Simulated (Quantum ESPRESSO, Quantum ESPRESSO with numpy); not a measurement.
## CaO: Seebeck coefficient, 900 K against p-type doping, fitted and tested on a withheld row

System: CaO, 1 Ca and 1 O in the cell, space group Fm-3m. Cell as run: a = 3.371, b = 3.371, c = 3.371 Å, angles 60.0, 60.0, 60.0°, 2 atoms. From the study “Band extrema and thermoelectric coefficients of CaO”.

Method: DFT PBEsol, scalar-relativistic, plane waves, GBRV ultrasoft pseudopotentials (Quantum ESPRESSO 7.5). Settings shared by all rows: cutoff 45 Ry. Semilocal functionals usually give gaps that are too small, and light masses that are too light along with them. Without spin–orbit coupling the valence top is threefold; the coupling would split off one band and change the heavy-hole masses.

Mean of the diagonal.

The table, with one value held back:

| p-type doping (cm⁻³) | Seebeck coefficient, 900 K (μV/K) |
| --- | --- |
| 1.000e17 | 1015.5 |
| 1.000e18 | 817.1 |
| 3.000e18 | 722.4 |
| 1.000e19 | 618.8 |
| 3.000e19 | 524.4 |
| 1.000e20 | ? |
| 3.000e20 | 329.5 |
| 1.000e21 | 234.6 |

**Question.** Choose a law, fit it, and give the withheld Seebeck coefficient, 900 K (p-type doping = 1.000e20 cm⁻³).

**Law.** For a non-degenerate semiconductor the Seebeck coefficient moves by (k/e) ln 10 = 198 μV/K for each decade of carriers, a straight line in log10 n. Only rows with |S| over 200 μV/K (a picked bound, near the onset of degeneracy) and past any maximum of |S| are used. In symbols, S = c0 + c1 log10 n, with Seebeck coefficient, 900 K in μV/K.

**Fit.** Least squares on 7 rows: the means are 19.0616 for log10 n and 608.9 for the value; the sums about the means are Sxx = 11.656 and Sxy = -2282.34. So c1 = Sxy/Sxx = -195.807 and c0 = 608.9 − c1 × 19.0616 = 4341.3.

| p-type doping (cm⁻³) | log10 n | computed | fit | computed − fit |
| --- | --- | --- | --- | --- |
| 1.000e17 | 17 | 1015.5 | 1012.58 | 2.92 |
| 1.000e18 | 18 | 817.1 | 816.77 | 0.33 |
| 3.000e18 | 18.477 | 722.4 | 723.37 | -0.97 |
| 1.000e19 | 19 | 618.8 | 620.97 | -2.17 |
| 3.000e19 | 19.477 | 524.4 | 527.57 | -3.17 |
| 3.000e20 | 20.477 | 329.5 | 331.76 | -2.26 |
| 1.000e21 | 21 | 234.6 | 229.35 | 5.25 |

The slope is -196 μV/K a decade, 99 % of the non-degenerate 198.

**Prediction.** At p-type doping = 1.000e20 cm⁻³, log10 n = 20, so the law predicts 425.16 μV/K. The computed value is 421.5 μV/K, 3.66 below the prediction (0.9 % of it). The row lies between fitted rows, so this is an interpolation. The miss is 1.3 times the rms residual of the fit, 2.85.

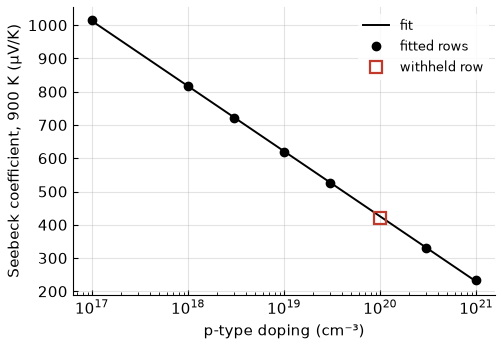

The rows, the fitted law and the withheld row.

Measured cost of this study's runs, whether or not they are used above (Quantum ESPRESSO's pw.x, PBEsol, CaO, 2 atoms, cutoff 45 Ry), all on 4 MPI ranks of Arm Neoverse V2, shared host:

| run | k-mesh | dense mesh | runs | wall time |
| --- | --- | --- | --- | --- |
| SCF | 6×6×6 | – | 1 | 1.8 s |
| cell relaxation | 8×8×8 | – | 1 | 11 s |
| SCF | 8×8×8 | – | 1 | 3.1 s |
| states at fixed density | 18×18×18 | 18×18×18 | 1 | 5.3 s |
| bands at fixed density | – | – | 2 | 2 to 4.8 s each |

Each time is that of one step. Some steps read the files of earlier runs, which need not all be listed here.

[Hosts, paths, dates, database ids (printed as entryN), source tags and the programs' standing remarks are cut or masked in the printed files.]
